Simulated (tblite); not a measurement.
Run report: CH2FNZn, geometry relaxation (part 1 of 2)

The run: geometry relaxation of CH2FNZn. Method and program: GFN1-xTB, R-SCC (tblite 0.8.0).

The geometry comes from this level: GFN2-xTB.

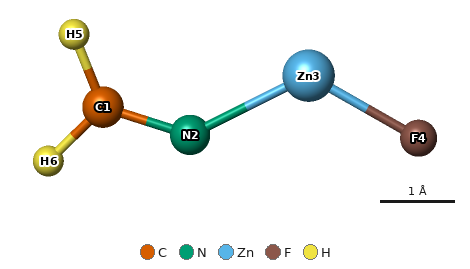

*The starting structure (ball-and-stick view, seen at a tilt; atoms are numbered from 1 in the order of the input). Sticks mark near contacts.*

Bond lengths as drawn: C–H 1.09 Å, C–N 1.24 Å, F–Zn 1.72 Å and N–Zn 1.86 Å.

### The input (xtb_job.py)
```python
import json
import numpy as np
from tblite.interface import Calculator
from tblite.interface import symbols_to_numbers
from scipy.optimize import minimize

symbols = list(map(str, np.loadtxt("molecule.xyz", skiprows=2, usecols=0, dtype=str, ndmin=1)))
numbers = np.array(symbols_to_numbers(symbols))
positions = np.loadtxt("molecule.xyz", skiprows=2, usecols=(1, 2, 3), ndmin=2) / 0.529177210903

tb = Calculator("GFN1-xTB", numbers, positions, charge=0, uhf=0)
tb.set("verbosity", 0)
tb.set("accuracy", 0.01)
last, frames, energies, grads = [None], [], [], []

def fun(x):
    tb.update(x.reshape(-1, 3))
    last[0] = tb.singlepoint(last[0])
    return float(last[0].get('energy')), last[0].get('gradient').ravel()

def show(x):
    e, g = fun(x)
    frames.append(x.reshape(-1, 3).tolist())
    energies.append(e)
    grads.append(g.reshape(-1, 3).tolist())
    print(f"{len(energies) - 1:4d} {e:16.9f} {np.abs(g).max():12.3e} {np.linalg.norm(g):12.3e}")

print("step      energy/Eh       max grad     grad norm")
show(positions.ravel())
opt = minimize(fun, positions.ravel(), jac=True, method="BFGS", callback=show, options={"gtol": 3e-05, "maxiter": 500})
print("converged:", opt.success, "-", opt.message)
fun(opt.x)
wfn = last[0]
final = opt.x.reshape(-1, 3)
print("final geometry (angstrom)")
for s, p in zip(symbols, final * 0.529177210903):
    print(f"{s:<2} {p[0]:12.6f} {p[1]:12.6f} {p[2]:12.6f}")
print(f"Total energy: {wfn.get('energy'):.8f} Eh")
eps = np.atleast_2d(wfn.get("orbital-energies")) * 27.211386
occ = np.atleast_2d(wfn.get("orbital-occupations"))
filled = occ.sum(axis=0) if eps.shape[0] == 1 else occ[0]
homo = np.nonzero(filled > 0.5)[0].max()
print("  MO   occupation   energy/eV")
for i in range(max(0, homo - 4), min(eps.shape[1], homo + 5)):
    print(f"{i + 1:4d} {filled[i]:10.4f} {eps[0, i]:12.4f}")
mu = wfn.get("dipole") * 2.541746
print(f"dipole: {np.linalg.norm(mu):.4f} D, components " + " ".join(f"{c:.4f}" for c in mu))
q = wfn.get("charges")
print("Charges:", " ".join(f"{s}{i + 1}={c:+.4f}" for i, (s, c) in enumerate(zip(symbols, q))))
out = {k: np.asarray(wfn.get(k)).tolist() for k in ("energy", "gradient", "charges", "dipole", "orbital-energies", "orbital-occupations")}
out.update(symbols=symbols, positions=(positions * 0.529177210903).tolist(), final=final.tolist(), frames=frames, step_energies=energies, grads=grads, success=bool(opt.success))
json.dump(out, open("results.json", "w"))
```

### File molecule.xyz
```
6
start geometry
C     -0.322520     1.153620    -0.010730
N     -0.312800    -0.074280    -0.193260
Zn     0.849400    -1.453090     0.260300
F      0.534420    -3.089500    -0.155000
H      0.424970     1.754710     0.509530
H     -1.173480     1.708550    -0.410840
```

Command:
```bash
python xtb_job.py
```

### What the program printed
```
step      energy/Eh       max grad     grad norm
   0    -12.269511093    1.088e-02    1.586e-02
   1    -12.269637958    6.187e-03    1.057e-02
   2    -12.269737993    4.353e-03    8.075e-03
   3    -12.269877807    2.612e-03    5.394e-03
   4    -12.269941324    3.720e-03    5.949e-03
   5    -12.269997405    3.879e-03    6.089e-03
   6    -12.270070281    3.074e-03    5.344e-03
   7    -12.270120018    2.464e-03    4.796e-03
   8    -12.270164943    2.697e-03    5.061e-03
   9    -12.270216906    3.014e-03    5.685e-03
  10    -12.270280702    2.763e-03    6.227e-03
  11    -12.270352505    3.487e-03    6.627e-03
  12    -12.270434466    3.241e-03    6.805e-03
  13    -12.270513870    2.948e-03    6.134e-03
  14    -12.270569014    2.428e-03    4.527e-03
  15    -12.270598614    1.572e-03    3.125e-03
  16    -12.270614407    1.349e-03    2.713e-03
  17    -12.270627135    1.440e-03    2.742e-03
  18    -12.270642282    1.196e-03    2.741e-03
  19    -12.270656730    1.722e-03    2.579e-03
  20    -12.270669077    1.829e-03    2.560e-03
  21    -12.270681840    1.655e-03    2.849e-03
  22    -12.270700804    2.285e-03    3.358e-03
  23    -12.270728320    2.410e-03    3.600e-03
  24    -12.270754659    1.644e-03    2.818e-03
  25    -12.270766594    1.017e-03    1.618e-03
  26    -12.270770231    6.812e-04    1.139e-03
  27    -12.270772616    4.289e-04    9.110e-04
  28    -12.270774250    2.986e-04    6.055e-04
  29    -12.270774910    1.155e-04    2.377e-04
  30    -12.270775014    2.699e-05    5.220e-05
converged: True - Optimization terminated successfully.
final geometry (angstrom)
C     -0.341823     1.153030    -0.021444
N     -0.445288    -0.069501    -0.267142
Zn     0.756661    -1.438016     0.212398
F      0.689206    -3.129304    -0.074865
H      0.469107     1.651571     0.518550
H     -1.127873     1.832231    -0.367497
Total energy: -12.27077501 Eh
  MO   occupation   energy/eV
   6     2.0000     -13.4224
   7     2.0000     -12.6147
   8     2.0000     -12.2115
   9     2.0000     -12.1633
  10     2.0000     -10.9661
  11     0.0000      -8.3151
  12     0.0000      -7.6332
  13     0.0000      -4.3678
  14     0.0000      -3.9864
dipole: 5.6696 D, components 1.6966 5.1260 1.7291
Charges: C1=+0.1578 N2=-0.3477 Zn3=+0.5991 F4=-0.4575 H5=+0.0172 H6=+0.0311
```

### Trajectory as extended XYZ (Å, eV, eV/Å), 31 frames, from step=0 to step=30
```
6
Properties=species:S:1:pos:R:3:forces:R:3 step=0 energy=-333.87041
C    -0.3225    1.1536   -0.0107   -0.0300   0.3422   0.0430
N    -0.3128   -0.0743   -0.1933   -0.2427  -0.5597  -0.2283
Zn    0.8494   -1.4531    0.2603    0.1500  -0.1193   0.0703
F     0.5344   -3.0895   -0.1550    0.0541   0.0137   0.0316
H     0.4250    1.7547    0.5095    0.0784   0.0798   0.0537
H    -1.1735    1.7086   -0.4108   -0.0099   0.2433   0.0299
6
Properties=species:S:1:pos:R:3:forces:R:3 step=1 energy=-333.87386
C    -0.3228    1.1571   -0.0103   -0.0359  -0.3181  -0.0628
N    -0.3153   -0.0800   -0.1956   -0.2306   0.1296  -0.1154
Zn    0.8509   -1.4543    0.2610    0.1393  -0.1060   0.0661
F     0.5350   -3.0894   -0.1547    0.0557   0.0048   0.0312
H     0.4258    1.7555    0.5101    0.0773   0.0586   0.0502
H    -1.1736    1.7110   -0.4105   -0.0059   0.2312   0.0306
6
Properties=species:S:1:pos:R:3:forces:R:3 step=2 energy=-333.87658
C    -0.3234    1.1554   -0.0107   -0.0312  -0.2239  -0.0471
N    -0.3189   -0.0813   -0.1979   -0.1864   0.1207  -0.0909
Zn    0.8531   -1.4560    0.2621    0.1085  -0.0602   0.0553
F     0.5358   -3.0892   -0.1542    0.0537  -0.0119   0.0277
H     0.4270    1.7565    0.5109    0.0196  -0.0121   0.0069
H    -1.1737    1.7146   -0.4101    0.0358   0.1873   0.0481
6
Properties=species:S:1:pos:R:3:forces:R:3 step=3 energy=-333.88038
C    -0.3246    1.1519   -0.0118   -0.0336  -0.0341  -0.0229
N    -0.3274   -0.0836   -0.2033   -0.0878   0.0719  -0.0406
Zn    0.8582   -1.4593    0.2646    0.0370   0.0360   0.0286
F     0.5381   -3.0894   -0.1530    0.0500  -0.0423   0.0213
H     0.4286    1.7572    0.5118   -0.0648  -0.1343  -0.0587
H    -1.1728    1.7232   -0.4083    0.0993   0.1028   0.0724
6
Properties=species:S:1:pos:R:3:forces:R:3 step=4 energy=-333.88211
C    -0.3261    1.1496   -0.0128   -0.0353   0.0677  -0.0111
N    -0.3345   -0.0849   -0.2076   -0.0188   0.0273  -0.0069
Zn    0.8622   -1.4611    0.2667   -0.0190   0.0964   0.0055
F     0.5403   -3.0901   -0.1519    0.0490  -0.0545   0.0190
H     0.4289    1.7559    0.5117   -0.0872  -0.1913  -0.0792
H    -1.1709    1.7306   -0.4061    0.1113   0.0544   0.0726
6
Properties=species:S:1:pos:R:3:forces:R:3 step=5 energy=-333.88364
C    -0.3277    1.1481   -0.0138   -0.0319   0.1035  -0.0059
N    -0.3409   -0.0855   -0.2115    0.0258  -0.0124   0.0135
Zn    0.8654   -1.4613    0.2686   -0.0647   0.1270  -0.0160
F     0.5429   -3.0914   -0.1506    0.0508  -0.0493   0.0209
H     0.4282    1.7524    0.5107   -0.0642  -0.1995  -0.0664
H    -1.1679    1.7377   -0.4033    0.0841   0.0306   0.0540
6
Properties=species:S:1:pos:R:3:forces:R:3 step=6 energy=-333.88562
C    -0.3305    1.1470   -0.0154   -0.0220   0.0818  -0.0056
N    -0.3488   -0.0858   -0.2162    0.0534  -0.0527   0.0241
Zn    0.8684   -1.4596    0.2707   -0.1129   0.1304  -0.0432
F     0.5472   -3.0938   -0.1486    0.0566  -0.0208   0.0284
H     0.4266    1.7447    0.5084    0.0128  -0.1581  -0.0152
H    -1.1629    1.7476   -0.3990    0.0120   0.0194   0.0115
6
Properties=species:S:1:pos:R:3:forces:R:3 step=7 energy=-333.88698
C    -0.3326    1.1467   -0.0167   -0.0091   0.0190  -0.0079
N    -0.3529   -0.0859   -0.2186    0.0357  -0.0594   0.0132
Zn    0.8685   -1.4564    0.2714   -0.1267   0.0965  -0.0562
F     0.5509   -3.0957   -0.1469    0.0627   0.0149   0.0371
H     0.4255    1.7370    0.5067    0.0874  -0.0934   0.0374
H    -1.1593    1.7542   -0.3959   -0.0499   0.0223  -0.0235
6
Properties=species:S:1:pos:R:3:forces:R:3 step=8 energy=-333.88820
C    -0.3345    1.1467   -0.0179    0.0073  -0.0443  -0.0069
N    -0.3554   -0.0861   -0.2200   -0.0106  -0.0378  -0.0103
Zn    0.8663   -1.4519    0.2709   -0.1176   0.0412  -0.0593
F     0.5548   -3.0971   -0.1449    0.0680   0.0515   0.0455
H     0.4258    1.7290    0.5056    0.1387  -0.0295   0.0761
H    -1.1570    1.7595   -0.3937   -0.0858   0.0188  -0.0451
6
Properties=species:S:1:pos:R:3:forces:R:3 step=9 energy=-333.88961
C    -0.3364    1.1462   -0.0192    0.0270  -0.0824   0.0009
N    -0.3582   -0.0869   -0.2217   -0.0751   0.0081  -0.0407
Zn    0.8619   -1.4462    0.2695   -0.0929  -0.0272  -0.0556
F     0.5602   -3.0979   -0.1421    0.0718   0.0854   0.0526
H     0.4281    1.7193    0.5054    0.1550   0.0216   0.0925
H    -1.1556    1.7655   -0.3919   -0.0857  -0.0054  -0.0497
6
Properties=species:S:1:pos:R:3:forces:R:3 step=10 energy=-333.89135
C    -0.3385    1.1451   -0.0209    0.0476  -0.0744   0.0172
N    -0.3633   -0.0882   -0.2248   -0.1421   0.0685  -0.0706
Zn    0.8552   -1.4394    0.2669   -0.0597  -0.0945  -0.0469
F     0.5683   -3.0977   -0.1375    0.0721   0.1078   0.0561
H     0.4331    1.7071    0.5064    0.1240   0.0489   0.0779
H    -1.1547    1.7732   -0.3902   -0.0420  -0.0562  -0.0337
6
Properties=species:S:1:pos:R:3:forces:R:3 step=11 energy=-333.89330
C    -0.3403    1.1434   -0.0224    0.0611  -0.0213   0.0364
N    -0.3716   -0.0896   -0.2297   -0.1793   0.1163  -0.0853
Zn    0.8469   -1.4331    0.2635   -0.0324  -0.1294  -0.0370
F     0.5787   -3.0961   -0.1315    0.0672   0.1036   0.0528
H     0.4404    1.6937    0.5086    0.0508   0.0467   0.0347
H    -1.1541    1.7817   -0.3884    0.0327  -0.1158  -0.0015
6
Properties=species:S:1:pos:R:3:forces:R:3 step=12 energy=-333.89553
C    -0.3414    1.1417   -0.0235    0.0606   0.0482   0.0494
N    -0.3836   -0.0901   -0.2366   -0.1666   0.1288  -0.0766
Zn    0.8374   -1.4282    0.2591   -0.0208  -0.1125  -0.0284
F     0.5912   -3.0927   -0.1241    0.0566   0.0639   0.0411
H     0.4493    1.6798    0.5116   -0.0415   0.0270  -0.0219
H    -1.1530    1.7895   -0.3866    0.1117  -0.1554   0.0365
6
Properties=species:S:1:pos:R:3:forces:R:3 step=13 energy=-333.89769
C    -0.3414    1.1408   -0.0237    0.0429   0.0876   0.0463
N    -0.3970   -0.0891   -0.2441   -0.1028   0.0896  -0.0461
Zn    0.8280   -1.4254    0.2545   -0.0285  -0.0442  -0.0233
F     0.6037   -3.0884   -0.1165    0.0431  -0.0052   0.0234
H     0.4576    1.6678    0.5144   -0.1063   0.0115  -0.0615
H    -1.1508    1.7943   -0.3846    0.1516  -0.1393   0.0612
6
Properties=species:S:1:pos:R:3:forces:R:3 step=14 energy=-333.89919
C    -0.3408    1.1410   -0.0233    0.0204   0.0680   0.0294
N    -0.4080   -0.0871   -0.2501   -0.0298   0.0214  -0.0143
Zn    0.8207   -1.4239    0.2508   -0.0448   0.0243  -0.0228
F     0.6132   -3.0854   -0.1108    0.0330  -0.0636   0.0092
H     0.4622    1.6595    0.5158   -0.1037   0.0208  -0.0582
H    -1.1473    1.7959   -0.3824    0.1248  -0.0710   0.0567
6
Properties=species:S:1:pos:R:3:forces:R:3 step=15 energy=-333.90000
C    -0.3406    1.1413   -0.0230    0.0077   0.0146   0.0121
N    -0.4156   -0.0854   -0.2542    0.0119  -0.0243   0.0032
Zn    0.8157   -1.4220    0.2484   -0.0549   0.0449  -0.0257
F     0.6201   -3.0848   -0.1069    0.0291  -0.0808   0.0045
H     0.4637    1.6535    0.5157   -0.0580   0.0473  -0.0273
H    -1.1433    1.7973   -0.3800    0.0642  -0.0017   0.0332
6
Properties=species:S:1:pos:R:3:forces:R:3 step=16 energy=-333.90043
C    -0.3407    1.1413   -0.0230    0.0034  -0.0293   0.0011
N    -0.4204   -0.0847   -0.2568    0.0232  -0.0347   0.0087
Zn    0.8118   -1.4197    0.2466   -0.0544   0.0263  -0.0283
F     0.6251   -3.0857   -0.1042    0.0290  -0.0694   0.0061
H     0.4640    1.6494    0.5151   -0.0140   0.0682   0.0017
H    -1.1398    1.7993   -0.3778    0.0129   0.0389   0.0107
```

Cost: the tblite run behind this (6 atoms in its input) took 1.1 s of wall time on one thread of Intel Xeon at 2.7 GHz. The host was shared, so the time is rough.
